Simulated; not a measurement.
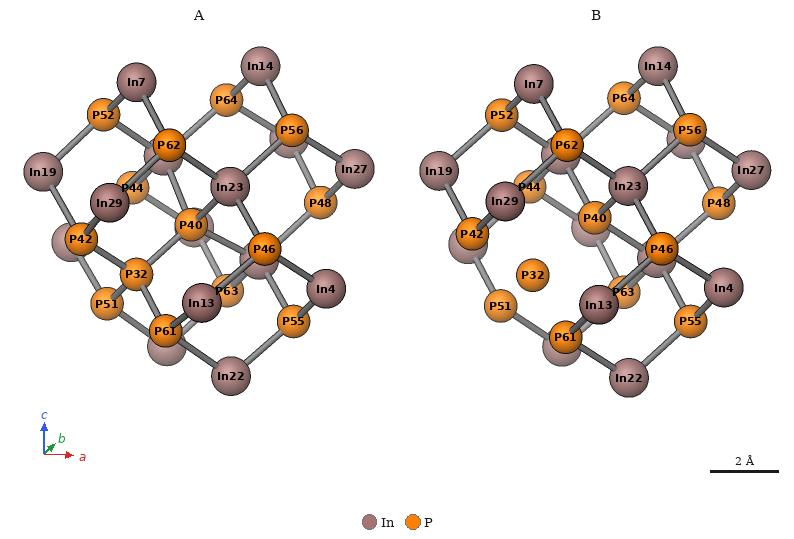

Two geometries of a defect cell of composition In31P33 (cell charge +3), drawn at one scale. One is the start of a relaxation, the other its converged end. Style: ball-and-stick. Shown: the atoms within 5.8 Å of the atom that moves most (axes of the cell of the calculation (origin shifted)), slightly off an axis.

Method: DFT, PBEsol, PAW, plane waves. Set-up: plane-wave cutoff 420 eV; k-point mesh 1 × 1 × 1; mesh shifted by (0.25, 0.25, 0.25); collinear spin; atoms relaxed in a fixed cell; force threshold 0.03 eV/Å; at most 80 steps.

Q: Which geometry has the lower energy?

A: Structure A is the relaxed one. The atom that moves furthest is a P atom (0.29 Å along [−1 −1 −1]). Largest moves by element: P 0.29 Å, In 0.10 Å. The cell doesn't change. Some distances before and after: P–P 2.586 → 2.256 Å, P–P 2.529 → 2.265 Å, In–P 2.490 → 2.649 Å, In–P 2.523 → 2.655 Å. Among the angles between lasting bonds that change: In–P–In 110.7° → 104.4°, In–P–In 110.1° → 104.4°, P–In–P 108.3° → 113.3°. The energy falls by 1.522 eV per cell of the calculation in 4 geometry steps. Largest force component: 1.4 eV/Å at the start, 0.0032 eV/Å at the end. Cost: 6.2 s on 1 × NVIDIA GB200 with 8 threads of Arm Neoverse-V2, peak memory 2.1 GiB.

Limits of the set-up: the cell is charged, on a uniform background, and energies carry no finite-size correction.
